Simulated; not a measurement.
## Run report: C$_{2}$H$_{4}$BIn, nudged elastic band

The run: nudged elastic band of C$_{2}$H$_{4}$BIn. Method and program: RKS B3LYP-D4/def2-mTZVP.

One setting was made poor on purpose. It belongs to a series of runs on one base structure; here: band between the two ends. Figures and captions count atoms from 1; the log counts them from 0 in places.

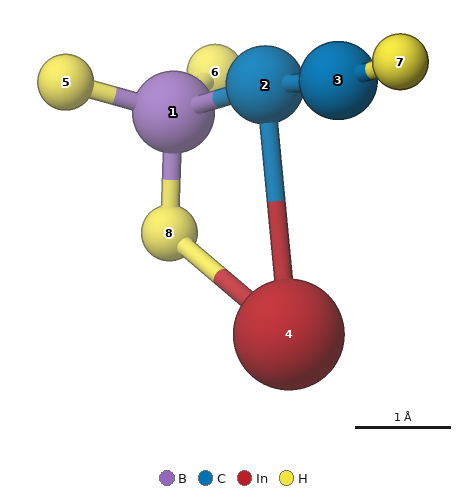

The starting structure (ball-and-stick view, seen at a tilt; atoms are numbered from 1 in the order of the input). Sticks mark near contacts. Bond lengths as drawn: B–C 1.57 Å, B–H 1.20 to 1.28 Å, C–C 1.22 Å, C–H 1.06 Å, C–In 2.64 Å and H–In 2.22 Å.

Input
```yaml
crystal:
  periodic: [false, false, false]
  atoms:
    - { symbol: B, position_ang: [-0.387011, 0.982769, -0.340256] }
    - { symbol: C, position_ang: [0.649795, -0.075006, 0.173902] }
    - { symbol: C, position_ang: [1.322489, -1.014924, 0.572155] }
    - { symbol: In, position_ang: [-1.385255, -1.758228, 0.11298] }
    - { symbol: H, position_ang: [-0.593311, 1.844513, 0.473901] }
    - { symbol: H, position_ang: [-0.123721, 1.371797, -1.447831] }
    - { symbol: H, position_ang: [2.028097, -1.731185, 0.92256] }
    - { symbol: H, position_ang: [-1.511093, 0.380263, -0.46741] }
basis:
  gaussian: { orbitals: def2-mTZVP }
hamiltonian:
  xc: b3lyp
  dispersion: d4
neb:
  order_check: false
  images: 7
  f_tol: 0.03
  max_iterations: 60
  spring: 50.0
  final_atoms:
    - { symbol: B, position_ang: [-0.7403711, 0.85178606, -0.54304208] }
    - { symbol: C, position_ang: [0.41895922, 0.43874711, 0.35451076] }
    - { symbol: C, position_ang: [0.72124354, -0.87636692, 0.53008617] }
    - { symbol: In, position_ang: [-0.52324923, -2.48416717, -0.57174042] }
    - { symbol: H, position_ang: [1.01021647, 1.202741, 0.8690966] }
    - { symbol: H, position_ang: [-1.37266342, -0.00864942, -1.10465474] }
    - { symbol: H, position_ang: [1.56146659, -1.10321048, 1.19715042] }
    - { symbol: H, position_ang: [-1.07561207, 1.97911882, -0.73140572] }
  initial_path:
    images:
      - { positions_ang: [[-0.387011, 0.982769, -0.340256], [0.649795, -0.075006, 0.173902], [1.322489, -1.014924, 0.572155], [-1.385255, -1.758228, 0.11298], [-0.593311, 1.844513, 0.473901], [-0.123721, 1.371797, -1.447831], [2.028097, -1.731185, 0.92256], [-1.511093, 0.380263, -0.46741]] }
      - { positions_ang: [[-0.44335905, 0.99208778, -0.35441846], [0.6025425, -0.05562709, 0.16505108], [1.28276111, -0.98021134, 0.58252362], [-1.36910233, -1.78153859, 0.09230366], [-0.36631692, 1.70667753, 0.49894948], [-0.16307468, 1.40395856, -1.44457224], [2.00868646, -1.65294894, 0.96116736], [-1.5521471, 0.36760108, -0.5010035]] }
      - { positions_ang: [[-0.49970709, 1.00140657, -0.36858091], [0.55529, -0.03624818, 0.15620016], [1.24303323, -0.94549868, 0.59289224], [-1.35294967, -1.80484918, 0.07162733], [-0.13932284, 1.56884206, 0.52399795], [-0.20242835, 1.43612012, -1.44131348], [1.98927593, -1.57471287, 0.99977471], [-1.59320121, 0.35493917, -0.534597]] }
      - { positions_ang: [[-0.55605514, 1.01072535, -0.38274337], [0.5080375, -0.01686926, 0.14734924], [1.20330534, -0.91078602, 0.60326086], [-1.336797, -1.82815977, 0.05095099], [0.08767124, 1.43100659, 0.54904643], [-0.24178203, 1.46828168, -1.43805472], [1.96986539, -1.49647681, 1.03838207], [-1.63425531, 0.34227725, -0.56819051]] }
      - { positions_ang: [[-0.61240319, 1.02004413, -0.39690583], [0.460785, 0.00250965, 0.13849832], [1.16357745, -0.87607336, 0.61362949], [-1.32064433, -1.85147036, 0.03027466], [0.31466533, 1.29317112, 0.5740949], [-0.28113571, 1.50044324, -1.43479596], [1.95045486, -1.41824075, 1.07698943], [-1.67530942, 0.32961533, -0.60178401]] }
      - { positions_ang: [[-0.64439517, 0.97797961, -0.43343989], [0.45032856, 0.11156901, 0.19250143], [1.05299398, -0.87614675, 0.59274366], [-1.12129555, -2.00964457, -0.12022911], [0.48855311, 1.27056359, 0.64784533], [-0.55401763, 1.12317008, -1.35226066], [1.85320779, -1.33948318, 1.10702968], [-1.52538508, 0.7419912, -0.63418944]] }
      - { positions_ang: [[-0.67638715, 0.9359151, -0.46997395], [0.43987211, 0.22062838, 0.24650454], [0.9424105, -0.87622014, 0.57185783], [-0.92194678, -2.16781877, -0.27073288], [0.6624409, 1.24795606, 0.72159575], [-0.82689956, 0.74589691, -1.26972535], [1.75596072, -1.26072561, 1.13706992], [-1.37546075, 1.15436708, -0.66659487]] }
      - { positions_ang: [[-0.70837912, 0.89385058, -0.50650801], [0.42941567, 0.32968774, 0.30050765], [0.83182702, -0.87629353, 0.550972], [-0.722598, -2.32599297, -0.42123665], [0.83632868, 1.22534853, 0.79534618], [-1.09978149, 0.36862375, -1.18719004], [1.65871366, -1.18196804, 1.16711017], [-1.22553641, 1.56674295, -0.6990003]] }
      - { positions_ang: [[-0.7403711, 0.85178606, -0.54304208], [0.41895922, 0.43874711, 0.35451076], [0.72124354, -0.87636692, 0.53008617], [-0.52324923, -2.48416717, -0.57174042], [1.01021647, 1.202741, 0.8690966], [-1.37266342, -0.00864942, -1.10465474], [1.56146659, -1.10321048, 1.19715042], [-1.07561207, 1.97911882, -0.73140572]] }
```

Command:
```bash
dft run input.yaml --threads 2 --pin off --max-ram 3072MiB --backend cpu --events-out ev --progress --plain --runs-dir out
```

What the program printed
```
Engine: dft, x86_64-unknown-linux-gnu
Functional definition: B3LYP
  parameter a0 = 0.2
  parameter ax = 0.72
  parameter ac = 0.81
  exchange = (1 - a0 - ax)*slater_x + ax*b88_x + a0*exact_x
  correlation = (1 - ac)*vwn_rpa_c + ac*lyp_c
1175 factors; integrals over basis functions are off by at most 7.3e-4 eV
mean field evaluation 1: about -7981.6752 eV, gradient 5.6e1 eV
mean field evaluation 2: about -7926.3359 eV, gradient 1.2e2 eV
mean field evaluation 4: about -7989.9130 eV, gradient 2.1e1 eV
mean field evaluation 8: about -7991.1170 eV, gradient 3.9e-1 eV
mean field evaluation 16: about -7991.1174 eV, gradient 3.1e-5 eV
mean field -7991.11743749 eV, -293.6681492537 hartree, gradient 3.1e-5 eV, S^2 0.000000; 0 other end points of the search recorded, 0 dependent functions left out
the calculation of the forces begins
reference -7991.11770113 eV, -293.6681589425 hartree; 21, 21 occupied and 84, 84 virtual orbitals, 1175 factors
1175 factors; integrals over basis functions are off by at most 8.0e-4 eV
mean field evaluation 32: about -7990.9131 eV, gradient 7.4e-5 eV
mean field -7990.91306035 eV, -293.6606385326 hartree, gradient 7.4e-5 eV, S^2 0.000000; 0 other end points of the search recorded, 0 dependent functions left out
[... from here on the field's lines of each further geometry are left out, up to the last ...]
NEB iter   1: max|band force component| = 3.368e1 eV/Å  barrier→ = 12.0820 eV  barrier← = 11.8845 eV  Δτ_max = 0.1950 Å  (255 SCF iters)
NEB iter   2: max|band force component| = 1.279e1 eV/Å  barrier→ = 4.0361 eV  barrier← = 3.8386 eV  Δτ_max = 0.2000 Å  (228 SCF iters)
NEB iter   3: max|band force component| = 8.177e0 eV/Å  barrier→ = 2.5654 eV  barrier← = 2.3679 eV  Δτ_max = 0.2000 Å  (218 SCF iters)
NEB iter   4: max|band force component| = 4.679e0 eV/Å  barrier→ = 2.1197 eV  barrier← = 1.9222 eV  Δτ_max = 0.1949 Å  (226 SCF iters)
NEB iter   5: max|band force component| = 5.644e0 eV/Å  barrier→ = 1.9665 eV  barrier← = 1.7690 eV  Δτ_max = 0.1962 Å  (228 SCF iters)
NEB iter   6: max|band force component| = 3.228e0 eV/Å  barrier→ = 1.1150 eV  barrier← = 0.9175 eV  Δτ_max = 0.1960 Å  (215 SCF iters)
NEB iter   7: max|band force component| = 7.925e-1 eV/Å  barrier→ = 1.1117 eV  barrier← = 0.9142 eV  Δτ_max = 0.1798 Å  (221 SCF iters)
NEB iter   8: max|band force component| = 1.056e0 eV/Å  barrier→ = 1.1331 eV  barrier← = 0.9356 eV  Δτ_max = 0.0998 Å  (219 SCF iters)
NEB iter   9: max|band force component| = 8.704e-1 eV/Å  barrier→ = 1.0282 eV  barrier← = 0.8307 eV  Δτ_max = 0.1006 Å  (216 SCF iters)
NEB iter  10: max|band force component| = 1.305e0 eV/Å  barrier→ = 0.9294 eV  barrier← = 0.7320 eV  Δτ_max = 0.0500 Å  (220 SCF iters)
NEB iter  11: max|band force component| = 1.028e0 eV/Å  barrier→ = 0.8564 eV  barrier← = 0.6589 eV  Δτ_max = 0.1000 Å  (214 SCF iters)
NEB iter  12: max|band force component| = 3.669e-1 eV/Å  barrier→ = 0.8521 eV  barrier← = 0.6546 eV  CI = image 4  Δτ_max = 0.1714 Å  (213 SCF iters)
NEB iter  13: max|band force component| = 4.987e-1 eV/Å  barrier→ = 0.8423 eV  barrier← = 0.6448 eV  CI = image 4  Δτ_max = 0.0875 Å  (208 SCF iters)
NEB iter  14: max|band force component| = 4.749e-1 eV/Å  barrier→ = 0.8301 eV  barrier← = 0.6327 eV  CI = image 4  Δτ_max = 0.0871 Å  (208 SCF iters)
NEB iter  15: max|band force component| = 5.207e-1 eV/Å  barrier→ = 0.8344 eV  barrier← = 0.6369 eV  CI = image 4  Δτ_max = 0.0433 Å  (216 SCF iters)
NEB iter  16: max|band force component| = 4.858e-1 eV/Å  barrier→ = 0.8401 eV  barrier← = 0.6426 eV  CI = image 4  Δτ_max = 0.0434 Å  (199 SCF iters)
NEB iter  17: max|band force component| = 4.781e-1 eV/Å  barrier→ = 0.8464 eV  barrier← = 0.6489 eV  CI = image 4  Δτ_max = 0.0863 Å  (211 SCF iters)
NEB iter  18: max|band force component| = 4.249e-1 eV/Å  barrier→ = 0.8669 eV  barrier← = 0.6694 eV  CI = image 4  Δτ_max = 0.0799 Å  (216 SCF iters)
NEB iter  19: max|band force component| = 3.633e-1 eV/Å  barrier→ = 0.8825 eV  barrier← = 0.6851 eV  CI = image 4  Δτ_max = 0.0706 Å  (208 SCF iters)
NEB iter  20: max|band force component| = 3.063e-1 eV/Å  barrier→ = 0.8694 eV  barrier← = 0.6719 eV  CI = image 4  Δτ_max = 0.0328 Å  (189 SCF iters)
NEB iter  21: max|band force component| = 2.557e-1 eV/Å  barrier→ = 0.8723 eV  barrier← = 0.6748 eV  CI = image 4  Δτ_max = 0.0410 Å  (190 SCF iters)
NEB iter  22: max|band force component| = 1.453e-1 eV/Å  barrier→ = 0.8729 eV  barrier← = 0.6754 eV  CI = image 4  Δτ_max = 0.0881 Å  (187 SCF iters)
NEB iter  23: max|band force component| = 2.017e-1 eV/Å  barrier→ = 0.8717 eV  barrier← = 0.6742 eV  CI = image 4  Δτ_max = 0.0439 Å  (175 SCF iters)
NEB iter  24: max|band force component| = 6.298e-2 eV/Å  barrier→ = 0.8709 eV  barrier← = 0.6734 eV  CI = image 4  Δτ_max = 0.0872 Å  (184 SCF iters)
NEB iter  25: max|band force component| = 3.530e-1 eV/Å  barrier→ = 0.8708 eV  barrier← = 0.6734 eV  CI = image 4  Δτ_max = 0.0440 Å  (178 SCF iters)
NEB iter  26: max|band force component| = 1.720e-1 eV/Å  barrier→ = 0.8708 eV  barrier← = 0.6733 eV  CI = image 4  Δτ_max = 0.0530 Å  (177 SCF iters)
NEB iter  27: max|band force component| = 8.188e-2 eV/Å  barrier→ = 0.8708 eV  barrier← = 0.6733 eV  CI = image 4  Δτ_max = 0.0881 Å  (170 SCF iters)
NEB iter  28: max|band force component| = 8.561e-1 eV/Å  barrier→ = 0.8708 eV  barrier← = 0.6733 eV  CI = image 4  Δτ_max = 0.0441 Å  (174 SCF iters)
NEB iter  29: max|band force component| = 2.812e-1 eV/Å  barrier→ = 0.8708 eV  barrier← = 0.6733 eV  CI = image 4  Δτ_max = 0.0543 Å  (161 SCF iters)
NEB iter  30: max|band force component| = 1.559e-1 eV/Å  barrier→ = 0.8708 eV  barrier← = 0.6733 eV  CI = image 4  Δτ_max = 0.0884 Å  (165 SCF iters)
NEB iter  31: max|band force component| = 4.179e-1 eV/Å  barrier→ = 0.8708 eV  barrier← = 0.6733 eV  CI = image 4  Δτ_max = 0.0446 Å  (162 SCF iters)
NEB iter  32: max|band force component| = 1.860e-1 eV/Å  barrier→ = 0.8708 eV  barrier← = 0.6733 eV  CI = image 4  Δτ_max = 0.0544 Å  (164 SCF iters)
NEB iter  33: max|band force component| = 9.995e-2 eV/Å  barrier→ = 0.8708 eV  barrier← = 0.6733 eV  CI = image 4  Δτ_max = 0.0903 Å  (163 SCF iters)
NEB iter  34: max|band force component| = 3.767e-1 eV/Å  barrier→ = 0.8708 eV  barrier← = 0.6733 eV  CI = image 4  Δτ_max = 0.0442 Å  (169 SCF iters)
NEB iter  35: max|band force component| = 1.484e-1 eV/Å  barrier→ = 0.8708 eV  barrier← = 0.6733 eV  CI = image 4  Δτ_max = 0.0418 Å  (162 SCF iters)
NEB iter  36: max|band force component| = 3.020e-1 eV/Å  barrier→ = 0.8708 eV  barrier← = 0.6733 eV  CI = image 4  Δτ_max = 0.0210 Å  (165 SCF iters)
NEB iter  37: max|band force component| = 1.462e-1 eV/Å  barrier→ = 0.8708 eV  barrier← = 0.6733 eV  CI = image 4  Δτ_max = 0.0184 Å  (160 SCF iters)
NEB iter  38: max|band force component| = 3.387e-2 eV/Å  barrier→ = 0.8708 eV  barrier← = 0.6733 eV  CI = image 4  Δτ_max = 0.0032 Å  (156 SCF iters)
the calculation of the forces begins
reference -7990.80337359 eV, -293.6566076182 hartree; 21, 21 occupied and 84, 84 virtual orbitals, 1175 factors
1175 factors; integrals over basis functions are off by at most 7.1e-4 eV
mean field -7990.26689868 eV, -293.6368925291 hartree, gradient 1.5e-5 eV, S^2 0.000000; 1 other end points of the search recorded, 0 dependent functions left out
the calculation of the forces begins
reference -7990.26716745 eV, -293.6369024060 hartree; 21, 21 occupied and 84, 84 virtual orbitals, 1175 factors
NEB iter  39: max|band force component| = 1.582e-2 eV/Å  barrier→ = 0.8708 eV  barrier← = 0.6733 eV  CI = image 4  Δτ_max = 0.0000 Å  (342 SCF iters)
```

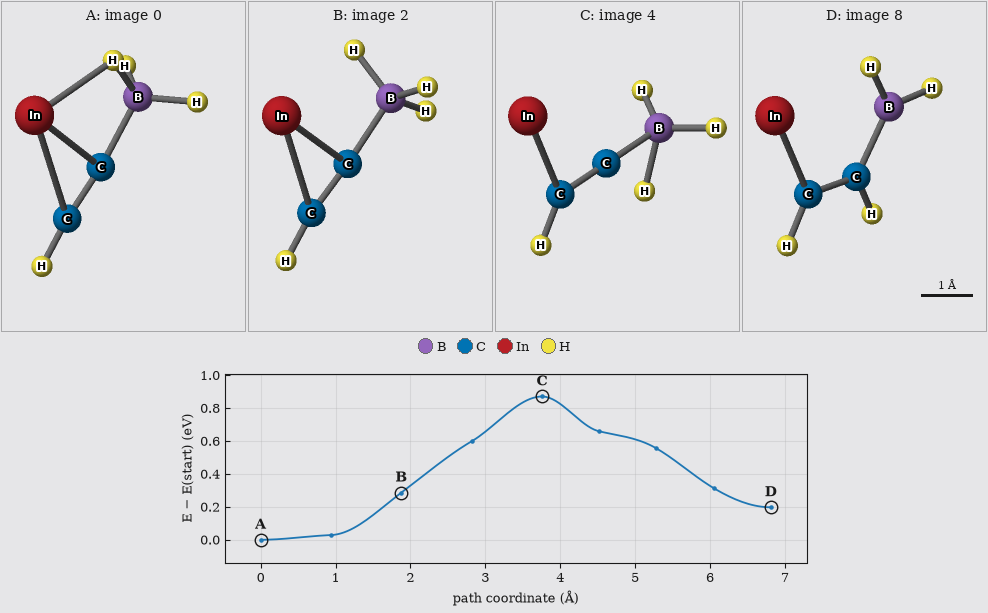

Images of the last band (counted from 0; ball-and-stick, seen at a tilt) above the energy along the path; the line is a cubic interpolation that uses the forces. The highest image is number 4, 0.871 eV above the start and 0.673 eV above the end (the climbing image); the end lies 0.197 eV above the start. The path is 6.81 Å long. The band converged in 39 iterations.

```
Total energy: -7990.56884079 eV, -293.6479886970 hartree
Atom 0 at    -0.596899     1.053238    -0.484646 Å, force     0.000078     0.000010     0.000045 eV/Å
Atom 1 at     0.118274    -0.099614     0.091747 Å, force    -0.000122     0.000078    -0.000001 eV/Å
Atom 2 at     0.742320    -1.102778     0.594616 Å, force     0.000005    -0.000141    -0.000032 eV/Å
Atom 3 at    -0.425004    -2.940561    -0.200752 Å, force     0.000028     0.000004     0.000018 eV/Å
Atom 4 at     0.454853     1.332680     0.285805 Å, force    -0.000020    -0.000024    -0.000020 eV/Å
Atom 5 at    -0.331427     1.394803    -1.598336 Å, force     0.000011    -0.000000    -0.000004 eV/Å
Atom 6 at     1.610388    -1.097870     1.239361 Å, force     0.000016     0.000065    -0.000002 eV/Å
Atom 7 at    -1.572515     1.460100     0.072207 Å, force     0.000003     0.000008    -0.000005 eV/Å
Dipole moment:     0.199617    -0.829679     0.180752 e Å
this run last wrote the band of iteration 39 to [file]
```

The last band as extended XYZ (Å, eV, eV/Å)
```
8
Properties=species:S:1:pos:R:3:forces:R:3 image=0 energy=-7991.43935
B    -0.3870    0.9828   -0.3403   -0.0072  -0.0116   0.0053
C     0.6498   -0.0750    0.1739    0.0137  -0.0126   0.0075
C     1.3225   -1.0149    0.5722   -0.0076   0.0200  -0.0060
In   -1.3853   -1.7582    0.1130   -0.0033  -0.0107   0.0009
H    -0.5933    1.8445    0.4739    0.0025   0.0040  -0.0003
H    -0.1237    1.3718   -1.4478    0.0021   0.0037  -0.0050
H     2.0281   -1.7312    0.9226   -0.0050  -0.0002  -0.0019
H    -1.5111    0.3803   -0.4674    0.0047   0.0073  -0.0006
8
Properties=species:S:1:pos:R:3:forces:R:3 image=1 energy=-7991.41066
B    -0.4158    0.9463   -0.2892    0.0018  -0.0002  -0.0009
C     0.6289   -0.0843    0.2821    0.0044   0.0021   0.0007
C     1.3336   -1.0002    0.6716    0.0059  -0.0003  -0.0002
In   -1.3112   -1.7048   -0.4469   -0.0132   0.0057   0.0051
H    -0.3659    2.0170    0.2559   -0.0087  -0.0004   0.0039
H    -0.3280    1.0204   -1.4958    0.0056   0.0011  -0.0006
H     2.0332   -1.7139    1.0377    0.0022  -0.0007  -0.0008
H    -1.5747    0.5194   -0.0153    0.0020  -0.0073  -0.0071
8
Properties=species:S:1:pos:R:3:forces:R:3 image=2 energy=-7991.15271
B    -0.4863    0.9885   -0.2903    0.0173  -0.0473   0.0021
C     0.4553   -0.1081    0.3069    0.0741   0.0242   0.0553
C     1.1330   -1.0391    0.7294    0.0947   0.0311   0.0580
In   -0.8805   -2.0720   -0.6653   -0.1270   0.2735  -0.0822
H     0.0166    2.0397    0.0523   -0.0980   0.0584  -0.0675
H    -0.4940    0.9399   -1.5095   -0.0024  -0.1263   0.0045
H     1.8612   -1.6611    1.1911    0.0414  -0.0957   0.0312
H    -1.6053    0.9123    0.1854    0.0000  -0.1179  -0.0013
8
Properties=species:S:1:pos:R:3:forces:R:3 image=3 energy=-7990.84081
B    -0.4932    1.0759   -0.3656    0.0401   0.0020   0.0252
C     0.2721   -0.1232    0.1970    0.0483   0.0028   0.0279
C     0.8975   -1.0968    0.6523    0.0433  -0.0039   0.0397
In   -0.6159   -2.6837   -0.3907   -0.0626   0.0821  -0.0464
H     0.2488    1.9156    0.1370   -0.0663   0.1898  -0.0504
H    -0.4251    1.1657   -1.5699   -0.0162  -0.0802  -0.0006
H     1.7172   -1.4558    1.2381    0.0224  -0.1105   0.0154
H    -1.6014    1.2022    0.1017   -0.0088  -0.0820  -0.0108
8
Properties=species:S:1:pos:R:3:forces:R:3 image=4 energy=-7990.56857
B    -0.5969    1.0532   -0.4846    0.0001   0.0000   0.0000
C     0.1183   -0.0996    0.0917   -0.0001   0.0001   0.0000
C     0.7423   -1.1028    0.5946    0.0000  -0.0001   0.0000
In   -0.4250   -2.9406   -0.2008    0.0000   0.0000   0.0000
H     0.4549    1.3327    0.2858    0.0000   0.0000   0.0000
H    -0.3314    1.3948   -1.5983    0.0000   0.0000   0.0000
H     1.6104   -1.0979    1.2394    0.0000   0.0001   0.0000
H    -1.5725    1.4601    0.0722    0.0000   0.0000   0.0000
8
Properties=species:S:1:pos:R:3:forces:R:3 image=5 energy=-7990.78032
B    -0.7470    0.9459   -0.5977   -0.0305  -0.0207  -0.0202
C     0.2901    0.1661    0.1945    0.0338   0.0525   0.0204
C     0.7187   -1.0405    0.5842   -0.0042   0.0117  -0.0038
In   -0.5226   -2.7599   -0.1769   -0.0106   0.0351  -0.0100
H     0.8646    1.0705    0.5391    0.0762  -0.0517   0.0578
H    -0.5112    1.2906   -1.7155   -0.0325  -0.0145  -0.0185
H     1.6058   -1.0811    1.2176   -0.0031   0.0023  -0.0023
H    -1.6984    1.4083   -0.0453   -0.0292  -0.0148  -0.0233
8
Properties=species:S:1:pos:R:3:forces:R:3 image=6 energy=-7990.88381
B    -0.7256    0.9247   -0.6330    0.0051  -0.0005   0.0015
C     0.3814    0.3198    0.2411    0.0304   0.0553   0.0241
C     0.7091   -0.9599    0.5293    0.0002   0.0223  -0.0374
In   -0.5363   -2.7266   -0.1716    0.0219   0.0089  -0.0680
H     0.9466    1.1152    0.7521    0.0152   0.0133   0.1126
H    -0.8120    0.7215   -1.8058   -0.1056  -0.1743  -0.0094
H     1.5372   -1.0865    1.2351   -0.0274  -0.0155  -0.0024
H    -1.5004    1.6918   -0.1471    0.0603   0.0904  -0.0209
8
Properties=species:S:1:pos:R:3:forces:R:3 image=7 energy=-7991.12509
B    -0.7203    0.8895   -0.6005    0.0035  -0.0096   0.0158
C     0.4479    0.4139    0.2629    0.0192   0.0353   0.0187
C     0.7127   -0.8971    0.5001    0.0016   0.0214  -0.0154
In   -0.5544   -2.6282   -0.3209    0.0172   0.0340  -0.1057
H     1.0213    1.1691    0.8095    0.0088   0.0176   0.0525
H    -1.1182    0.2350   -1.5218   -0.0953  -0.1629   0.1056
H     1.4969   -1.0960    1.2418   -0.0238  -0.0094   0.0083
H    -1.2860    1.9137   -0.3711    0.0689   0.0737  -0.0798
8
Properties=species:S:1:pos:R:3:forces:R:3 image=8 energy=-7991.24188
B    -0.7404    0.8518   -0.5430    0.0023  -0.0054   0.0020
C     0.4190    0.4387    0.3545   -0.0066   0.0067  -0.0024
C     0.7212   -0.8764    0.5301   -0.0002  -0.0007  -0.0018
In   -0.5232   -2.4842   -0.5717    0.0023  -0.0005   0.0031
H     1.0102    1.2027    0.8691   -0.0012  -0.0057   0.0015
H    -1.3727   -0.0086   -1.1047   -0.0012   0.0037  -0.0003
H     1.5615   -1.1032    1.1971    0.0033  -0.0009  -0.0002
H    -1.0756    1.9791   -0.7314    0.0014   0.0029  -0.0019
```

Key numbers

| quantity | value |
| --- | --- |
| outcome | converged |
| highest image above the start | 0.871 eV |
| highest image above the end | 0.673 eV |
| hardware | 2 threads of AMD EPYC (Zen 5), 16 GiB of memory available, shared host |
| wall time | 5.1 min (CPU time 9.6 min) |
| peak memory | 0.26 GiB |

Remarks

A deliberately poor setting: spring. Whether the highest image is a saddle point, and of what order, was not checked.
